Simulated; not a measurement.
## From contact to tunnelling in a linear Rb chain

Wanted: the passage from contact to tunnelling in a linear Rb chain.

Method: DFT PBE, plane waves, PAW; relaxation of a chain's period, in the first sound run; inputs show where later runs differ.

## (1) Starting point

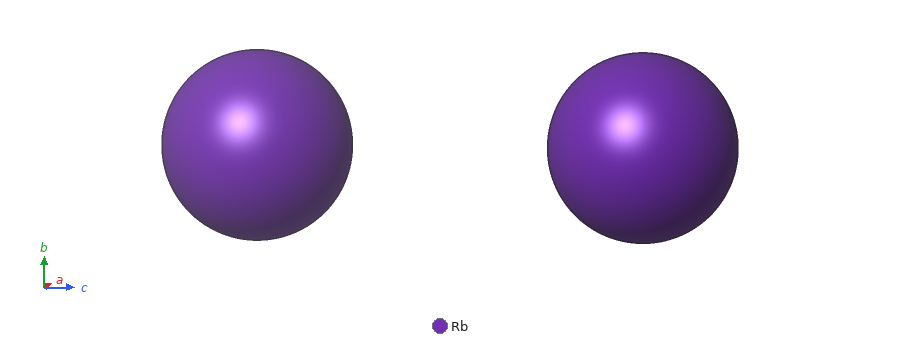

The cell as given, from the side, with the c axis across the page (rubidium purple). Some periodic images of atoms are drawn too.

The cell holds 1 atom: 1 Rb. Cell: a = 12.000 Å, b = 12.000 Å, c = 4.092 Å, α = 90.0°, β = 90.0°, γ = 90.0°. Vacuum lies along a and b. The structure's axis is c.

## (2) Relaxation of atoms and period

Band widths follow the bond lengths, so the chain is relaxed first. The atoms and the third cell vector are free; the box across stays fixed as vacuum. Moments are seeded so that a magnetic state can form if it lies lower. A Fermi-Dirac smearing is set since the result may be a metal. The pressure printed is a third of the stress's trace over the whole box, vacuum included; only the stress along the axis is relaxed.

File input.yaml:

```yaml
crystal:
  lattice:
    - [12.0, 0.0, 0.0]
    - [0.0, 12.0, 0.0]
    - [0.0, 0.0, 4.092]
  atoms:
    - { symbol: Rb, position: [0.5, 0.5, 0.0], spin: 0.5 }
magnetization:
  spin_polarized: true
kpoints:
  mp_grid: { grid: [1, 1, 20] }
scf:
  occupations: { method: fermi_dirac, width: 0.05 }
hamiltonian:
  xc: pbe
relax:
  cell: { fix: [a, b, alpha, beta, gamma] }
  max_steps: 60
```

Started as:

```console
$ dft run input.yaml --threads 8 --pin off --max-ram 16384MiB --backend cpu --events-out ev --progress --plain --runs-dir out
```

Numbers of over 12 decimals in the logs are rounded to 6 here.

Output:

```text
Engine: dft, aarch64-unknown-linux-gnu
Pseudopotentials: kind: paw
Pseudopotential: Rb, paw, valence charge 9, recommended cutoff 420 eV (normal), Rb.paw
Functional definition: PBE
  parameter kappa = 0.804
  parameter beta = 0.066725
  exchange = pbe_x(kappa = kappa, mu = beta*pi^2/3)
  correlation = pbe_c(beta = beta)
Crystal: 1 atoms, lattice volume = 589.248 Å³
Basis set: ecut = 420 eV, 11477 PW (Γ), exchange–correlation on 162×162×60 points (8 copies of the dense FFT grid, shifted against one another)
Bands: 9, of which v1, the nominal top of the filled ones, is band 5 counted from 1 (4 counted from 0)
Symmetry: 16 space group operations
Space group: P4/mmm (ITA 123), of the structure as read, at distance tolerance 8.4e-5 Å
Magnetic group: BNS 123.339 (UNI 999), of the structure as read, at distance tolerance 8.4e-5 Å
k-points: 11 of 20
Non-local potential: Rb, projectors of the file, l = 0: 3, l = 1: 2, l = 2: 2
PAW form: soft (Blöchl's): semilocal exchange-correlation on the pseudo side does not see the compensation charge
PAW one-centre angular grid: Rb, 110 points (default); XC on 64 Gauss nodes
Initial density: superposition of atomic densities (neutral atoms: chi_scale 0, normalization atom)
Starting moments: Σ|m| = 0.5 μB on 1 of 1 site
Initial wavefunctions: pseudopotential atomic-orbital guess
Functional: x = pbe(κ = 0.804, μ = 0.219515), c = pbe(β = 0.066725)
iter 1 solved again at ethr=2.99e-4 eV; its pass at ethr=3.10e-3 eV (dr2=2.69e-2 eV) is discarded
SCF iter   1: F=—  HF=-3266.860723 eV  |F-HF|=—  |Δ(HF+E_count)|=         —  Δρ=3.75e-3 (↑3.75e-3 ↓3.02e-3)  dr2=3.14e-2  dr2_m=6.02e-2  M=0.039 μB ∫|m|=0.042 μB  β_m=0.30  ethr=2.99e-4  ⟨swp⟩=1.1  Hψ=2115  notcnv=0
eigensolver tolerance schedule calibrated: the retry pair's looser diagonalisation under-reported the residual by θ = 0.14 (0.14/decade); ethr = c·dr2/N_el runs at the constant in force after the calibration composes with the one it found (an armed cap, an earlier calibration), c = 5.0e-2
preconditioner: auto → LDOS  [metal: Δε(μ)=0.079 eV  Ē_g=2.337 eV  σ=0.050 eV  W_gap=0.38  n_scr=20 (ndim 8)  ℏωp=1.5 eV  f_vac=0.660  D(μ)=0.90/eV (n_scr^D=4)]
spin=Collinear: LDOS preconditioning applied to the charge; magnetization (m = ρ↑ − ρ↓) channel mixes plain (no charge-response kernel on spin).
SCF iter   2: F=—  HF=-3266.884408 eV  |F-HF|=—  |Δ(HF+E_count)|=   2.37e-2  Δρ=2.63e-3 (↑2.63e-3 ↓2.19e-3)  dr2=1.90e-2  dr2_m=3.03e-2  M=0.031 μB ∫|m|=0.034 μB  β_m=0.30  ethr=1.74e-4  ⟨swp⟩=3.2  Hψ=346  notcnv=0
SCF iter   3: F=—  HF=-3266.899061 eV  |F-HF|=—  |Δ(HF+E_count)|=   1.47e-2  Δρ=1.89e-3 (↑1.51e-3 ↓1.89e-3)  dr2=3.39e-3  dr2_m=1.53e-2  M=0.025 μB ∫|m|=0.026 μB  β_m=0.30  ethr=1.05e-4  ⟨swp⟩=3.3  Hψ=444  notcnv=0
SCF iter   4: F=—  HF=-3266.904549 eV  |F-HF|=—  |Δ(HF+E_count)|=   5.49e-3  Δρ=1.26e-3 (↑1.15e-3 ↓1.26e-3)  dr2=9.80e-4  dr2_m=7.75e-3  M=0.020 μB ∫|m|=0.021 μB  β_m=0.30  ethr=1.88e-5  ⟨swp⟩=2.7  Hψ=366  notcnv=0
SCF iter   5: F=—  HF=-3266.907466 eV  |F-HF|=—  |Δ(HF+E_count)|=   2.92e-3  Δρ=8.56e-4 (↑8.51e-4 ↓8.56e-4)  dr2=1.17e-4  dr2_m=3.92e-3  M=0.016 μB ∫|m|=0.017 μB  β_m=0.30  ethr=5.44e-6  ⟨swp⟩=2.5  Hψ=375  notcnv=0
SCF iter   6: F=—  HF=-3266.908892 eV  |F-HF|=—  |Δ(HF+E_count)|=   1.43e-3  Δρ=6.07e-4 (↑6.07e-4 ↓6.06e-4)  dr2=3.05e-6  dr2_m=1.99e-3  M=0.013 μB ∫|m|=0.013 μB  β_m=0.30  ethr=6.47e-7  ⟨swp⟩=2.2  Hψ=370  notcnv=0
SCF iter   7: F=—  HF=-3266.909577 eV  |F-HF|=—  |Δ(HF+E_count)|=   6.84e-4  Δρ=4.32e-4 (↑4.32e-4 ↓4.32e-4)  dr2=1.38e-6  dr2_m=1.01e-3  M=0.010 μB ∫|m|=0.011 μB  β_m=0.30  ethr=1.69e-8  ⟨swp⟩=2.5  Hψ=337  notcnv=0
SCF iter   8: F=—  HF=-3266.909927 eV  |F-HF|=—  |Δ(HF+E_count)|=   3.50e-4  Δρ=3.08e-4 (↑3.08e-4 ↓3.08e-4)  dr2=3.40e-8  dr2_m=5.14e-4  M=0.008 μB ∫|m|=0.009 μB  β_m=0.30  ethr=7.64e-9  ⟨swp⟩=3.0  Hψ=369  notcnv=0
Mixer restart at iter 8: flushing history
spin-set hold released at iteration 8 (site moments contracting): the magnetisation degrees of freedom join the quasi-Newton model from the next iteration; the mixer history was flushed
SCF iter   9: F=—  HF=-3266.910105 eV  |F-HF|=—  |Δ(HF+E_count)|=   1.79e-4  Δρ=2.20e-4 (↑2.20e-4 ↓2.20e-4)  dr2=2.05e-8  dr2_m=2.62e-4  M=0.007 μB ∫|m|=0.007 μB  β_m=0.65  ethr=1.89e-10  ⟨swp⟩=3.0  Hψ=400  notcnv=0
SCF iter  10: F=—  HF=-3266.910301 eV  |F-HF|=—  |Δ(HF+E_count)|=   1.95e-4  Δρ=5.67e-6 (↑5.60e-6 ↓5.67e-6)  dr2=1.44e-9  dr2_m=1.71e-7  M=0.002 μB ∫|m|=0.002 μB  β_m=0.82  ethr=1.14e-10  ⟨swp⟩=4.1  Hψ=502  notcnv=0
SCF iter  11: F=—  HF=-3266.910340 eV  |F-HF|=—  |Δ(HF+E_count)|=   3.93e-5  Δρ=2.95e-6 (↑2.95e-6 ↓2.76e-6)  dr2=5.92e-9  dr2_m=4.40e-8  M=0.001 μB ∫|m|=0.001 μB  β_m=0.91  ethr=8.00e-12  ⟨swp⟩=4.9  Hψ=597  notcnv=0
SCF iter  12: F=—  HF=-3266.910341 eV  |F-HF|=—  |Δ(HF+E_count)|=   8.73e-7  Δρ=5.66e-7 (↑5.09e-7 ↓5.66e-7)  dr2=6.84e-10  dr2_m=1.54e-9  M=0.000 μB ∫|m|=0.000 μB  β_m=0.94  ethr=8.00e-12  ⟨swp⟩=4.5  Hψ=578  notcnv=0
SCF iter  13: F=—  HF=-3266.910341 eV  |F-HF|=—  |Δ(HF+E_count)|=   2.73e-8  Δρ=1.34e-7 (↑1.11e-7 ↓1.34e-7)  dr2=9.50e-11  dr2_m=8.04e-11  M=0.000 μB ∫|m|=0.000 μB  β_m=0.97  ethr=3.79e-12  ⟨swp⟩=3.5  Hψ=448  notcnv=0
SCF iter  14: F=-3266.910341 eV  HF=-3266.910341 eV  |F-HF|=8.19e-12  |Δ(HF+E_count)|=   1.36e-9  Δρ=1.42e-8 (↑1.42e-8 ↓1.07e-8)  dr2=1.40e-12  dr2_m=6.80e-13  M=-0.000 μB ∫|m|=0.000 μB  ethr=1.00e-12  ⟨swp⟩=2.5  Hψ=398  notcnv=0
WARN: the starting moments were not kept: the SCF closed with an absolute magnetisation of 2.6e-6 μB, where they sum to 0.5 μB in size (1 site). That is at most 0.1 of that sum. Measured as dr2_m measures the in/out step, that magnetisation stands 2.1e-13 eV from none, at or under the dr2_threshold of 1.0e-7 eV: it is no larger than a step whose dr2_m would equal this threshold. The system may hold no moment; this SC [...]
SCF 1 converged in 14 iterations: F = -3266.910341 eV  dr2 = 1.40e-12
  greatest PAW one-centre occupation: 0.976 electrons in one spin orbital (limit 2), on the Rb atom at site 0 (counted from 0), in its partial waves of l = 0
relax step   1: F+E_penalty+E_count = -3266.91034088 eV  Δ(F+E_penalty+E_count) = +0.000e0 eV  max|allowed force component| = 0.000e0 eV/Å  Δτ_max = 0.0000 Å  P = +0.057 GPa  Ω = 589.248 Å³  fix = [a, b, alpha, beta, gamma]  reactions: a -0.013, b -0.013 GPa  (14 SCF iters, dr2 threshold 1.00e-7 eV, accepted)
Crystal: 1 atoms, lattice volume = 592.512 Å³
Basis set: ecut = 420 eV, 11557 PW (Γ), exchange–correlation on 162×162×60 points (8 copies of the dense FFT grid, shifted against one another)
[...]
iter 6 did not close the SCF: its close was put off for a magnetic moment that had not settled (scf_convergence_deferred on its scf_iter line)
SCF iter   6: F=-3266.937260 eV  HF=-3266.937260 eV  |F-HF|=1.16e-9  |Δ(HF+E_count)|=   1.92e-8  Δρ=2.15e-7 (↑2.15e-7 ↓1.49e-7)  dr2=1.02e-9  dr2_m=1.01e-10  M=-0.000 μB ∫|m|=0.000 μB  β_m=0.98  ethr=5.14e-10  ⟨swp⟩=2.3  Hψ=678  notcnv=0
SCF iter   7: F=-3266.937260 eV  HF=-3266.937260 eV  |F-HF|=5.64e-11  |Δ(HF+E_count)|=   1.54e-9  Δρ=2.82e-8 (↑2.01e-8 ↓2.82e-8)  dr2=2.06e-11  dr2_m=5.70e-13  M=-0.000 μB ∫|m|=0.000 μB  ethr=1.13e-11  ⟨swp⟩=1.0  Hψ=579  notcnv=0
the starting moments were not kept: the SCF closed with an absolute magnetisation of 2.2e-6 μB, where they sum to 0.5 μB in size (1 site). That is at most 0.1 of that sum. Measured as dr2_m measures the in/out step, that magnetisation stands 1.5e-13 eV from none, at or under the dr2_threshold of 8.3e-8 eV: it is no larger than a step whose dr2_m would equal this threshold.
SCF 3 converged in 7 iterations: F = -3266.937260 eV  dr2 = 2.06e-11
  greatest PAW one-centre occupation: 0.975 electrons in one spin orbital (limit 2), on the Rb atom at site 0 (counted from 0), in its partial waves of l = 0
relax step   3: F+E_penalty+E_count = -3266.93725986 eV  Δ(F+E_penalty+E_count) = -2.307e-2 eV  max|allowed force component| = 0.000e0 eV/Å  Δτ_max = 0.0000 Å  P = +0.018 GPa  Ω = 621.238 Å³  energy of the carried Pulay correction = -5.492e-6 eV  fix = [a, b, alpha, beta, gamma]  reactions: a -0.012, b -0.012 GPa  (7 SCF iters, dr2 threshold 8.31e-8 eV, accepted)
[...]
relax step   4: F+E_penalty+E_count = -3266.94403028 eV  Δ(F+E_penalty+E_count) = -6.770e-3 eV  max|allowed force component| = 0.000e0 eV/Å  Δτ_max = 0.0000 Å  P = -0.002 GPa  Ω = 643.750 Å³  energy of the carried Pulay correction = -9.225e-6 eV  fix = [a, b, alpha, beta, gamma]  reactions: a -0.012, b -0.012 GPa  (6 SCF iters, dr2 threshold 1.60e-8 eV, accepted)
[...]
relax step   5: F+E_penalty+E_count = -3266.94448606 eV  Δ(F+E_penalty+E_count) = -4.558e-4 eV  max|allowed force component| = 0.000e0 eV/Å  Δτ_max = 0.0000 Å  P = -0.007 GPa  Ω = 650.630 Å³  energy of the carried Pulay correction = -1.034e-5 eV  fix = [a, b, alpha, beta, gamma]  reactions: a -0.012, b -0.012 GPa  (7 SCF iters, accepted)
Basis set: ecut = 420 eV, 12767 PW (Γ), exchange–correlation on 162×162×64 points (8 copies of the dense FFT grid, shifted against one another)
Initial wavefunctions: pseudopotential atomic-orbital guess (no wavefunctions were taken with the density)
iter 1 solved again at ethr=1.24e-5 eV; its pass at ethr=3.10e-3 eV (dr2=1.12e-3 eV) is discarded
SCF iter   1: F=—  HF=-3266.944445 eV  |F-HF|=—  |Δ(HF+E_count)|=         —  Δρ=4.96e-6 (↑4.96e-6 ↓4.96e-6)  dr2=1.33e-7  dr2_m=1.35e-14  M=-0.000 μB ∫|m|=0.000 μB  β_m=0.30  ethr=1.24e-5  ⟨swp⟩=2.5  Hψ=2260  notcnv=0
eigensolver tolerance schedule: the retry pair's looser diagonalisation over-reported the residual by 8432.21 of it (diagonalisation noise at an unbounded share of the residual, at the tolerance the schedule requests for it); recorded, not acted on — ethr = c·dr2/N_el stays at c = 1.0e-1
preconditioner: auto → Resta (q_TF=auto, 1.337 Å⁻¹)  ε∞=1.5  [insulator: Δε(μ)=0.248 eV  Ē_g=2.160 eV  σ=0.050 eV  W_gap=0.50  n_scr=20 (ndim 8)  ℏωp=1.5 eV  f_vac=0.683  D(μ)=1.09/eV (n_scr^D=4)  ε∞_Penn≈1.5  vacuum switching on, ρ_ref=3.4e-4 e/Å³]
spin=Collinear: Resta preconditioning applied to the charge; magnetization (m = ρ↑ − ρ↓) channel mixes plain (no charge-response kernel on spin).
SCF iter   2: F=—  HF=-3266.944511 eV  |F-HF|=—  |Δ(HF+E_count)|=   6.63e-5  Δρ=2.43e-6 (↑2.43e-6 ↓2.43e-6)  dr2=1.40e-8  dr2_m=1.51e-14  M=-0.000 μB ∫|m|=0.000 μB  β_m=0.34  ethr=1.48e-9  ⟨swp⟩=3.0  Hψ=400  notcnv=0
SCF iter   3: F=—  HF=-3266.944512 eV  |F-HF|=—  |Δ(HF+E_count)|=   9.92e-7  Δρ=1.55e-6 (↑1.55e-6 ↓1.55e-6)  dr2=5.68e-9  dr2_m=7.62e-15  M=-0.000 μB ∫|m|=0.000 μB  β_m=0.62  ethr=1.56e-10  ⟨swp⟩=2.6  Hψ=249  notcnv=0
SCF iter   4: F=—  HF=-3266.944513 eV  |F-HF|=—  |Δ(HF+E_count)|=   6.16e-7  Δρ=5.56e-8 (↑5.55e-8 ↓5.56e-8)  dr2=8.77e-11  dr2_m=2.08e-15  M=0.000 μB ∫|m|=0.000 μB  β_m=0.73  ethr=6.31e-11  ⟨swp⟩=3.0  Hψ=314  notcnv=0
SCF iter   5: F=-3266.944513 eV  HF=-3266.944513 eV  |F-HF|=3.18e-10  |Δ(HF+E_count)|=   2.10e-7  Δρ=2.14e-8 (↑2.14e-8 ↓2.13e-8)  dr2=5.71e-12  dr2_m=2.71e-16  M=0.000 μB ∫|m|=0.000 μB  ethr=1.00e-12  ⟨swp⟩=7.8  Hψ=932  notcnv=0
the starting moments were not kept: the SCF closed with an absolute magnetisation of 1.2e-7 μB, where they sum to 0.5 μB in size (1 site). That is at most 0.1 of that sum. Measured as dr2_m measures the in/out step, that magnetisation stands 1.1e-15 eV from none, at or under the dr2_threshold of 1.0e-11 eV: it is no larger than a step whose dr2_m would equal this threshold.
SCF 6 converged in 5 iterations: F = -3266.944513 eV  dr2 = 5.71e-12
relax step   6: F+E_penalty+E_count = -3266.94451326 eV  Δ(F+E_penalty+E_count) = -2.719e-5 eV  max|allowed force component| = 0.000e0 eV/Å  Δτ_max = 0.0000 Å  P = -0.007 GPa  Ω = 650.630 Å³  fix = [a, b, alpha, beta, gamma]  reactions: a -0.012, b -0.012 GPa  stress off target by 2.81e-3 GPa on what of the cell is left free  SCF on the basis re-selected at this cell (its energy is not comparable with the rows above)  (5 SCF iters)
basis re-selected at this cell: Δ(F+E_penalty+E_count) = -2.719e-5 eV, ΔP = +0.000 GPa vs the last step (what re-selecting the basis moved, of the pressure what is left beyond the Pulay correction that the steps carried, after the strain that the cell walked since its last selection, with what the two solves' SCF thresholds leave and, on support functions, any second-order correction that the steps lacked; it is no measure of the basis error at this ecutwfc). The dense FFT grid was sized anew with the basis: this SCF ran on 81×81×32 points, the steps before it on 81×81×30, so part of this shift can come from that change (see relax.cell in the input reference). [rest of the remark cut]
SCF converged after 5 iterations
Magnetization: 0.0000 μB (4.5000 up, 4.5000 down)
Absolute magnetization: 0.0000 μB (∫|ρ↑−ρ↓|, with the PAW one-centre terms)
Spin contamination: 0.0000 ħ² per cell (⟨S²⟩ above its minimum at these occupations)
Per-site moments (μB) at R_I (Å): [(2.0588939126343456e-9, 1.863784)]
Free energy (F): -3266.944513 eV
Harris-Foulkes:  -3266.944513 eV  (|F-HF|=3.18e-10)
Internal energy: -3266.936370 eV  (E = F + TS)
E sigma→0 (E₀):  -3266.940442 eV
Entropy (-TS):   -0.008143 eV (-8.143 meV/atom)
Fermi energy:    -1.695148 eV
--- Per-component energies (eV) ---
  E_band       = -154.450384
  E_kinetic    = 190.033448
  E_local      = -1189.019117  (includes V_loc(G=0)·N_el)
  E_nonlocal   = 173.764879
  E_hartree    = 421.031263
  E_xc         = -128.621585
  E_vxc        = -134.314281  (∫ρ·V_xc dr)
  E_paw        = -2618.040796  (= ΣΔE_a)
  E_vpaw       = -36.977860  (= ΣTr[D̂ρ^β])
  E_aug_tail   = -0.000001  (compensation charges beyond the density's cutoff)
  E_ewald      = -116.084461
  E_smearing   = -0.008143  (= −TS)
  E_closure    = -0.000000  (closes the sum)
  Σ components = -3266.944513   (vs F -3266.944513, Δ=0.00e0)
--- Forces (eV/Å), atoms counted from 1 ---
  atom   1  Rb     0.00000000     0.00000000     0.00000000
  max |Σ_I F_I| component: 9.86e-32 eV/Å
--- Stress (GPa, compression-positive) ---
       -0.012232       0.000000       0.000000
        0.000000      -0.012232       0.000000
        0.000000       0.000000       0.002807
  P = ⅓ Tr σ = -0.0072 GPa (-0.072 kbar)
--- Relaxed structure (5 steps of the walk, 5 accepted, 1 SCFs on fresh bases) ---
  F+E_penalty+E_count = -3266.94451326 eV   max|allowed force component| = 0.000e0 eV/Å   (the final SCF, on the basis selected at the relaxed cell)
  cell:  # Å, volume = 650.6300 Å³
    - [12.0, 0.0, 0.0]
    - [0.0, 12.0, 0.0]
    - [0.0, 0.0, 4.518264]
  atoms:
    - { symbol: Rb, position: [0.5, 0.5, 0.0] }
```

Run time: 7.6 s. Hardware: 8 threads of Arm Neoverse V2, shared host; peak memory 0.85 GiB; 50 s of CPU time.

Step by step:

| step | energy less that of the first step (eV) | largest force component (eV/Å) | pressure (GPa) | volume (Å³) |
| --- | --- | --- | --- | --- |
| 1 | 0.0000 | 0.0000 | 0.06 | 589.25 |
| 2 | -0.0039 | 0.0000 | 0.05 | 592.51 |
| 3 | -0.0269 | 0.0000 | 0.02 | 621.24 |
| 4 | -0.0337 | 0.0000 | 0.00 | 643.75 |
| 5 | -0.0341 | 0.0000 | -0.01 | 650.63 |
| 6* | -0.0342 | 0.0000 | -0.01 | 650.63 |

Relaxation steps marked * repeat the geometry before them on a plane-wave basis chosen anew for their cell, so energy and pressure can jump there.

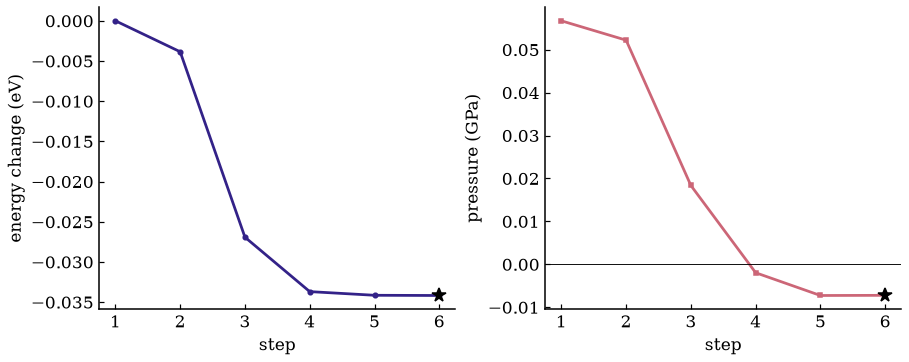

Energy and pressure along the relaxation. Stars mark steps on a basis chosen anew.

| cell as run | before | after | change |
| --- | --- | --- | --- |
| c (Å) | 4.092 | 4.518 | +10.4 % |

The relaxed structure:

```xyz
1
Lattice="12.0000 0.0000 0.0000 0.0000 12.0000 0.0000 0.0000 0.0000 4.5183" Properties=species:S:1:pos:R:3
Rb    6.0000    6.0000    0.0000
```

This step gave:

```yaml
energy_at_zero_smearing: -3266.9404 eV
cell_length_along_the_wire: 4.518 Å
```

The cell's length comes to 4.518 Å with no moment.

(Part 1 of 4 ends here.)

[Logs are printed without paths, hosts, clocks, repeated set-up lines and the standing remarks that a program may print on its own settings, such as how far it seeks lower states.]

[Hosts, paths, dates, database ids (printed as entryN), source tags and the programs' standing remarks are cut or masked in the printed files.]
